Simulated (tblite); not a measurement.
## Geometry relaxation of C2H15N3Si3 (part 1 of 4)

The run: geometry relaxation of C2H15N3Si3. Method and program: GFN2-xTB geometry optimisation, gas phase (tblite 0.8.0).

It belongs to a series of runs on one base structure; here: H on Si replaced by NH2.

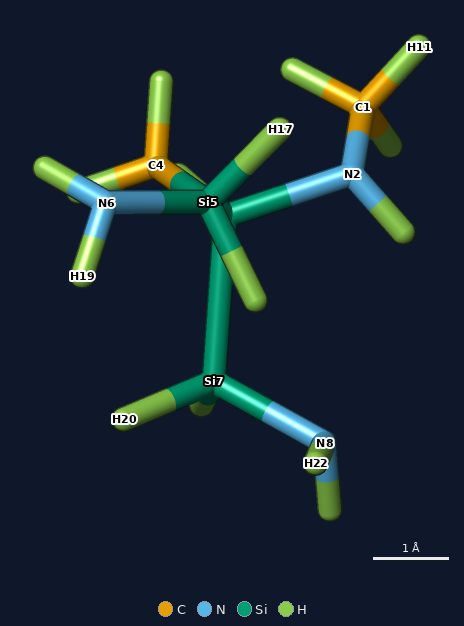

Fig. 1: The starting structure (stick view, seen at a tilt; atoms are numbered from 1 in the order of the input). Bond lengths as drawn: C–H 1.10 to 1.13 Å, C–N 1.44 Å, C–Si 1.84 to 1.86 Å, H–N 1.04 to 1.06 Å, H–Si 1.47 to 1.48 Å, N–Si 1.79 to 1.80 Å and Si–Si 2.23 Å.

## The input
```
{"job": {"kind": "relax", "xc": "GFN2-xTB", "basis": "xTB"}, "charge": 0, "multiplicity": 1}
C     -2.700900    -1.633600     0.420300
N     -1.635500    -0.754200     0.833100
Si    -0.640400    -0.315400    -0.592900
C      1.035900    -1.077100    -0.588900
Si     2.091100    -0.552900     0.852700
N      3.799300    -0.654500     0.308900
Si    -0.592800     1.890900    -0.936200
N     -0.844900     2.813900     0.582700
H     -2.455000    -2.195000    -0.496600
H     -3.655400    -1.076700     0.206600
H     -2.980300    -2.387800     1.195000
H     -2.000100     0.074600     1.346700
H     -1.368400    -0.894800    -1.744600
H      0.890200    -2.188400    -0.494500
H      1.552700    -0.798700    -1.515600
H      1.813100     0.809200     1.318900
H      1.979700    -1.461800     2.004300
H      3.805300    -1.173100    -0.607900
H      4.196800     0.303100     0.100000
H      0.648500     2.304200    -1.624500
H     -1.707200     2.208200    -1.855200
H      0.070800     3.069100     0.993200
H     -1.307300     3.717800     0.304700
```

The first line tells a small driver script what to run in tblite; the rest is the geometry in Å.

Machine: 1 CPU thread, shared host.

Command:
```bash
OMP_NUM_THREADS=1 python <driver script> task.json out
```

## What the program printed
```
step      E/eV     max force
  0    -704.02543    1.836
  1    -704.35112    1.033
  2    -704.46130    0.716
  3    -704.51065    0.505
  4    -704.57572    0.512
  5    -704.61596    0.445
  6    -704.65363    0.443
  7    -704.68517    0.401
  8    -704.71847    0.413
  9    -704.74756    0.312
 10    -704.76730    0.261
 11    -704.77940    0.258
 12    -704.79053    0.329
 13    -704.80333    0.342
 14    -704.81690    0.265
 15    -704.82858    0.288
 16    -704.83660    0.231
 17    -704.84265    0.171
 18    -704.84781    0.152
 19    -704.85126    0.103
 20    -704.85335    0.100
 21    -704.85503    0.110
 22    -704.85692    0.112
 23    -704.85945    0.125
 24    -704.86209    0.109
 25    -704.86460    0.129
 26    -704.86722    0.126
 27    -704.87008    0.104
 28    -704.87253    0.093
 29    -704.87418    0.082
 30    -704.87553    0.087
 31    -704.87732    0.084
 32    -704.88023    0.129
 33    -704.88415    0.139
 34    -704.88795    0.120
 35    -704.89100    0.147
 36    -704.89381    0.157
 37    -704.89571    0.254
 38    -704.89944    0.135
 39    -704.90329    0.090
 40    -704.90665    0.119
 41    -704.90949    0.167
 42    -704.91278    0.167
 43    -704.91782    0.203
 44    -704.92208    0.231
 45    -704.92437    0.329
 46    -704.92800    0.658
 47    -704.93619    0.228
 48    -704.94158    0.280
 49    -704.94713    0.274
 50    -704.95492    0.237
 51    -704.96021    0.185
 52    -704.96432    0.162
 53    -704.96581    0.372
 54    -704.96950    0.129
 55    -704.97127    0.075
 56    -704.97305    0.083
 57    -704.97406    0.071
 58    -704.97478    0.055
 59    -704.97539    0.047
 60    -704.97610    0.071
 61    -704.97673    0.083
 62    -704.97719    0.063
 63    -704.97749    0.039
 64    -704.97777    0.047
 65    -704.97809    0.061
 66    -704.97851    0.071
 67    -704.97904    0.075
 68    -704.97966    0.060
 69    -704.98034    0.064
 70    -704.98099    0.058
 71    -704.98159    0.059
 72    -704.98220    0.054
 73    -704.98286    0.066
 74    -704.98363    0.068
 75    -704.98450    0.084
 76    -704.98536    0.111
 77    -704.98605    0.066
 78    -704.98651    0.076
 79    -704.98687    0.046
 80    -704.98722    0.038
 81    -704.98760    0.047
 82    -704.98790    0.045
 83    -704.98819    0.036
 84    -704.98848    0.039
 85    -704.98877    0.036
 86    -704.98904    0.048
 87    -704.98933    0.057
 88    -704.98965    0.053
 89    -704.99012    0.043
 90    -704.99078    0.061
 91    -704.99169    0.085
 92    -704.99295    0.076
 93    -704.99430    0.071
 94    -704.99528    0.089
 95    -704.99662    0.094
 96    -704.99820    0.111
 97    -705.00152    0.129
 98    -705.00339    0.105
 99    -705.00571    0.182
100    -705.00816    0.093
101    -705.01029    0.085
102    -705.01461    0.197
103    -705.01741    0.113
104    -705.02272    0.157
105    -705.02284    0.254
106    -705.02702    0.213
107    -705.02876    0.123
108    -705.03140    0.070
109    -705.03488    0.114
110    -705.03677    0.088
111    -705.03855    0.085
112    -705.03963    0.072
113    -705.04064    0.084
114    -705.04188    0.068
115    -705.04318    0.069
116    -705.04424    0.085
117    -705.04526    0.070
118    -705.04648    0.080
119    -705.04767    0.071
120    -705.04874    0.100
121    -705.04959    0.101
122    -705.05021    0.079
123    -705.05076    0.065
124    -705.05129    0.052
125    -705.05209    0.088
126    -705.05280    0.109
127    -705.05417    0.118
128    -705.05551    0.092
129    -705.05676    0.081
130    -705.05774    0.060
131    -705.05854    0.057
132    -705.05929    0.061
133    -705.05998    0.053
134    -705.06056    0.046
135    -705.06113    0.063
136    -705.06196    0.068
137    -705.06295    0.057
138    -705.06384    0.052
139    -705.06442    0.059
140    -705.06490    0.061
141    -705.06541    0.058
142    -705.06610    0.058
143    -705.06693    0.076
144    -705.06775    0.062
145    -705.06846    0.066
146    -705.06907    0.052
147    -705.06950    0.055
148    -705.06980    0.040
149    -705.07002    0.026
150    -705.07025    0.040
151    -705.07060    0.045
152    -705.07113    0.055
153    -705.07179    0.062
154    -705.07249    0.057
155    -705.07320    0.055
156    -705.07384    0.053
157    -705.07446    0.057
158    -705.07491    0.038
159    -705.07528    0.035
160    -705.07566    0.039
161    -705.07622    0.062
162    -705.07679    0.061
163    -705.07726    0.043
164    -705.07760    0.042
165    -705.07789    0.040
166    -705.07814    0.033
167    -705.07836    0.029
168    -705.07851    0.041
169    -705.07870    0.037
170    -705.07891    0.039
171    -705.07911    0.029
172    -705.07925    0.020
173    -705.07934    0.021
174    -705.07943    0.024
175    -705.07953    0.029
176    -705.07963    0.026
177    -705.07974    0.022
178    -705.07984    0.024
179    -705.07993    0.021
180    -705.08002    0.021
181    -705.08010    0.024
182    -705.08018    0.025
183    -705.08030    0.026
184    -705.08046    0.032
185    -705.08066    0.028
186    -705.08081    0.025
187    -705.08090    0.025
188    -705.08096    0.018
189    -705.08104    0.017
190    -705.08113    0.020
191    -705.08122    0.021
192    -705.08130    0.017
193    -705.08136    0.015
194    -705.08142    0.017
195    -705.08147    0.018
196    -705.08151    0.012
197    -705.08155    0.015
198    -705.08158    0.012
199    -705.08160    0.014
200    -705.08163    0.015
201    -705.08167    0.012
202    -705.08171    0.009
```

## Trajectory as extended XYZ (Å, eV, eV/Å), 36 of the 203 frames kept, from step=0 to step=202
```
23
Properties=species:S:1:pos:R:3:forces:R:3 step=0 energy=-704.02543
C    -2.7009   -1.6336    0.4203   -1.6230  -0.4670   0.3040
N    -1.6355   -0.7542    0.8331    0.3920   0.7940  -0.9970
Si   -0.6404   -0.3154   -0.5929   -1.5620  -0.0980   0.8770
C     1.0359   -1.0771   -0.5889    0.2760  -1.4210   0.0170
Si    2.0911   -0.5529    0.8527    1.5290  -0.0050   0.7100
N     3.7993   -0.6545    0.3089   -0.6590   1.0000  -1.3910
Si   -0.5928    1.8909   -0.9362   -0.1540   1.0720   0.4900
N    -0.8449    2.8139    0.5827    0.3950   1.0310  -1.4630
H    -2.4550   -2.1950   -0.4966   -0.0090   0.2420   0.5710
H    -3.6554   -1.0767    0.2066    0.6880  -0.3510   0.0410
H    -2.9803   -2.3878    1.1950    0.4020   0.4810  -0.2120
H    -2.0001    0.0746    1.3467    0.3860  -1.0320  -0.4370
H    -1.3684   -0.8948   -1.7446    0.1070  -0.0070  -0.1860
H     0.8902   -2.1884   -0.4945    0.4340   0.9030  -0.5190
H     1.5527   -0.7987   -1.5156   -0.2590  -0.4770   0.1100
H     1.8131    0.8092    1.3189    0.0230   0.0780  -0.0730
H     1.9797   -1.4618    2.0043    0.0180   0.0470  -0.1570
H     3.8053   -1.1731   -0.6079    0.3250   0.6670   1.2590
H     4.1968    0.3031    0.1000   -0.4450  -1.5570   0.3640
H     0.6485    2.3042   -1.6245   -0.1030   0.1130  -0.0120
H    -1.7072    2.2082   -1.8552    0.1500   0.2640   0.1320
H     0.0708    3.0691    0.9932   -0.9130  -0.1980  -0.1510
H    -1.3073    3.7178    0.3047    0.6040  -1.0790   0.7250
23
Properties=species:S:1:pos:R:3:forces:R:3 step=6 energy=-704.65363
C    -2.7729   -1.6549    0.4404   -0.0270  -0.0480  -0.0490
N    -1.6792   -0.7654    0.7239    0.1470   0.1400   0.1010
Si   -0.6762   -0.2983   -0.6009   -0.1140  -0.1500  -0.1330
C     1.0235   -1.1051   -0.5339   -0.0360  -0.3580  -0.2580
Si    2.1257   -0.5528    0.8933    0.1140  -0.0660  -0.1530
N     3.7343   -0.5970    0.2533    0.1680   0.0520  -0.0720
Si   -0.5852    1.9292   -0.9751   -0.0240   0.2570   0.1030
N    -0.8023    2.8713    0.4617   -0.0560   0.1730   0.1390
H    -2.4783   -2.2112   -0.4385   -0.2260  -0.3420  -0.0960
H    -3.6784   -1.0893    0.2036   -0.1650  -0.2290   0.1110
H    -2.9466   -2.3604    1.2570   -0.1010   0.1640   0.0560
H    -1.9616   -0.0270    1.3475    0.0570  -0.0020   0.1850
H    -1.3459   -0.8896   -1.7821    0.0370  -0.0290  -0.1740
H     0.9491   -2.1908   -0.5633   -0.1240  -0.0870   0.2590
H     1.4990   -0.8764   -1.4873    0.1090   0.2390  -0.0170
H     1.8324    0.8196    1.3080    0.0170   0.0950   0.0530
H     2.0021   -1.4785    2.0177    0.0770  -0.0200   0.0830
H     3.8735   -1.1717   -0.5664    0.0470   0.0320   0.1360
H     4.2378    0.2660    0.1306    0.0440  -0.0410   0.1130
H     0.6452    2.3327   -1.6450    0.2270   0.0980  -0.2530
H    -1.6995    2.2914   -1.8434   -0.1240   0.2590  -0.1320
H     0.0144    3.0487    1.0276   -0.0550  -0.1110   0.0170
H    -1.3155    3.7365    0.3816    0.0080  -0.0260  -0.0180
23
Properties=species:S:1:pos:R:3:forces:R:3 step=12 energy=-704.79053
C    -2.8065   -1.6785    0.4485   -0.0870  -0.0380   0.0670
N    -1.7111   -0.7684    0.6590    0.0760   0.0630  -0.1190
Si   -0.6977   -0.2883   -0.6594    0.0770  -0.0110  -0.1140
C     1.0077   -1.1513   -0.5388   -0.0620   0.1200  -0.0220
Si    2.1373   -0.5661    0.8758   -0.1390   0.0150  -0.0660
N     3.7360   -0.5615    0.2353    0.1400  -0.0530   0.0280
Si   -0.5775    1.9990   -1.0193   -0.0150  -0.1600  -0.0310
N    -0.7955    2.9239    0.4269   -0.0520  -0.0700   0.0780
H    -2.5764   -2.3187   -0.3969    0.0240  -0.0610   0.0120
H    -3.7470   -1.1664    0.2330   -0.1070   0.0930  -0.0300
H    -2.9577   -2.3006    1.3277   -0.0110  -0.1290   0.1570
H    -1.9096   -0.1060    1.3949    0.0430  -0.0460  -0.0810
H    -1.3233   -0.8960   -1.8722    0.0330   0.0670   0.0890
H     0.9392   -2.2464   -0.5347   -0.1170   0.3070   0.0230
H     1.5000   -0.8781   -1.4772    0.0340  -0.1400   0.0360
H     1.8599    0.8166    1.3045   -0.0030  -0.0650  -0.0170
H     2.0519   -1.4754    2.0294    0.0380   0.0340  -0.0380
H     3.9509   -1.1793   -0.5272    0.0640  -0.0310  -0.0260
H     4.3028    0.2638    0.1879    0.0310   0.0570   0.0850
H     0.6726    2.3778   -1.7234   -0.1250   0.0030   0.0190
H    -1.7035    2.4422   -1.8597    0.0860   0.0870   0.0020
H    -0.0292    3.0061    1.0737    0.0020  -0.0330   0.0310
H    -1.3281    3.7787    0.4223    0.0740  -0.0110  -0.0830
23
Properties=species:S:1:pos:R:3:forces:R:3 step=17 energy=-704.84265
C    -2.8367   -1.6984    0.4695    0.0130   0.0060  -0.0340
N    -1.7347   -0.7714    0.5958   -0.0620  -0.1080   0.0300
Si   -0.7065   -0.2743   -0.7030   -0.0980   0.0400   0.0750
C     0.9964   -1.1147   -0.5542    0.0860   0.0360   0.0400
Si    2.1474   -0.5665    0.8447    0.0760   0.0770   0.1320
N     3.7669   -0.5656    0.2496   -0.0090  -0.0250   0.0450
Si   -0.5885    2.0039   -1.0271   -0.0160   0.0800  -0.0340
N    -0.8110    2.9020    0.4382   -0.0360  -0.0540   0.0300
H    -2.6266   -2.3803   -0.3520    0.0020   0.0170   0.0280
H    -3.7854   -1.1901    0.2504    0.0460  -0.0250   0.0530
H    -2.9651   -2.2916    1.3825    0.0650   0.1150  -0.0590
H    -1.8614   -0.1508    1.3794    0.0150   0.0340  -0.0230
H    -1.3130   -0.8851   -1.9013   -0.0750  -0.0460  -0.1120
H     0.8722   -2.1933   -0.4991   -0.0520  -0.0820  -0.0270
H     1.5284   -0.9153   -1.4841   -0.0490  -0.0490  -0.1280
H     1.8664    0.7976    1.2980   -0.0190   0.1340  -0.0010
H     2.0867   -1.4562    2.0103   -0.0300  -0.0780  -0.0120
H     4.0098   -1.1784   -0.5091    0.0800   0.0370  -0.0170
H     4.3297    0.2652    0.2449    0.0180  -0.0270   0.0050
H     0.6398    2.3967   -1.7530    0.0180  -0.0070   0.0380
H    -1.6711    2.5386   -1.8667   -0.0390  -0.0140  -0.0130
H    -0.0536    2.9703    1.0976    0.0120  -0.0730   0.0180
H    -1.2950    3.7846    0.3988    0.0560   0.0110  -0.0340
23
Properties=species:S:1:pos:R:3:forces:R:3 step=23 energy=-704.85945
C    -2.8404   -1.7013    0.4741   -0.0020  -0.0030  -0.0060
N    -1.7347   -0.7804    0.5802    0.0050  -0.0090  -0.0360
Si   -0.7176   -0.2670   -0.7221   -0.0450  -0.0630  -0.0360
C     0.9984   -1.1013   -0.5549   -0.0870  -0.0110  -0.0560
Si    2.1553   -0.5505    0.8494    0.0380  -0.0240  -0.1170
N     3.7840   -0.5703    0.2691    0.0070   0.0220   0.0190
Si   -0.5998    2.0152   -1.0402   -0.0370  -0.0510   0.0700
N    -0.8264    2.8812    0.4470   -0.0140   0.0140  -0.0390
H    -2.6457   -2.3993   -0.3353    0.0320  -0.0030  -0.0220
H    -3.7948   -1.2022    0.2664    0.0250   0.0520   0.0030
H    -2.9537   -2.2697    1.3998    0.0310  -0.0170   0.0320
H    -1.8475   -0.1614    1.3660    0.0040   0.0650   0.0160
H    -1.3270   -0.8869   -1.9298    0.0210   0.0330   0.0580
H     0.8429   -2.1785   -0.4883    0.0270  -0.0080   0.0460
H     1.5126   -0.9419   -1.5052    0.0040   0.0190   0.0180
H     1.8698    0.8220    1.2922    0.0160   0.0180  -0.0070
H     2.0877   -1.4672    1.9954   -0.0360  -0.0020  -0.0020
H     4.0473   -1.1632   -0.4997   -0.0450  -0.0150   0.0210
H     4.3491    0.2590    0.2713    0.0110   0.0380   0.0540
H     0.6354    2.4030   -1.7474    0.0660   0.0290  -0.0070
H    -1.6753    2.5686   -1.8733   -0.0510   0.0000  -0.0280
H    -0.0670    2.9282    1.1075   -0.0050  -0.0950   0.0060
H    -1.2574    3.7908    0.3876    0.0360   0.0120   0.0150
23
Properties=species:S:1:pos:R:3:forces:R:3 step=29 energy=-704.87418
C    -2.8303   -1.7003    0.4834    0.0090   0.0260   0.0220
N    -1.7247   -0.7801    0.5751    0.0340   0.0450   0.0270
Si   -0.7369   -0.2699   -0.7454    0.0820  -0.0040  -0.0070
C     0.9800   -1.0969   -0.5688    0.0530  -0.0070  -0.0140
Si    2.1544   -0.5348    0.8198   -0.0390   0.0090   0.0190
N     3.8040   -0.5646    0.3025   -0.0390   0.0080  -0.0520
Si   -0.6207    2.0102   -1.0532    0.0100   0.0250  -0.0120
N    -0.8452    2.8590    0.4429    0.0190   0.0030   0.0070
H    -2.6449   -2.4003   -0.3280    0.0160   0.0080   0.0280
H    -3.7787   -1.1893    0.2831   -0.0410  -0.0200   0.0160
H    -2.9261   -2.2592    1.4173   -0.0320  -0.0370  -0.0180
H    -1.8420   -0.1374    1.3423   -0.0150   0.0190   0.0110
H    -1.3503   -0.8857   -1.9457   -0.0050  -0.0160  -0.0070
H     0.8339   -2.1731   -0.4584   -0.0010   0.0270  -0.0510
H     1.4860   -0.9587   -1.5261    0.0210  -0.0220  -0.0030
H     1.8877    0.8393    1.2704   -0.0200   0.0130  -0.0160
H     2.0580   -1.4655    1.9531   -0.0280   0.0190   0.0240
H     4.0601   -1.1445   -0.4784    0.0410   0.0000   0.0020
H     4.3706    0.2655    0.3208   -0.0340  -0.0220   0.0130
H     0.6408    2.4111   -1.7174   -0.0440  -0.0090  -0.0360
H    -1.6997    2.5718   -1.8829    0.0390  -0.0080  -0.0020
H    -0.0936    2.8239    1.1145   -0.0570  -0.0490   0.0240
H    -1.1870    3.8064    0.3894    0.0340  -0.0060   0.0250
```

Run time: the GFN2-xTB geometry optimisation behind this (23 atoms in its input) took 2.2 s (wall time) on one thread of Arm Neoverse V2, with a peak memory of 0.18 GiB. The machine was shared, so the time is rough.
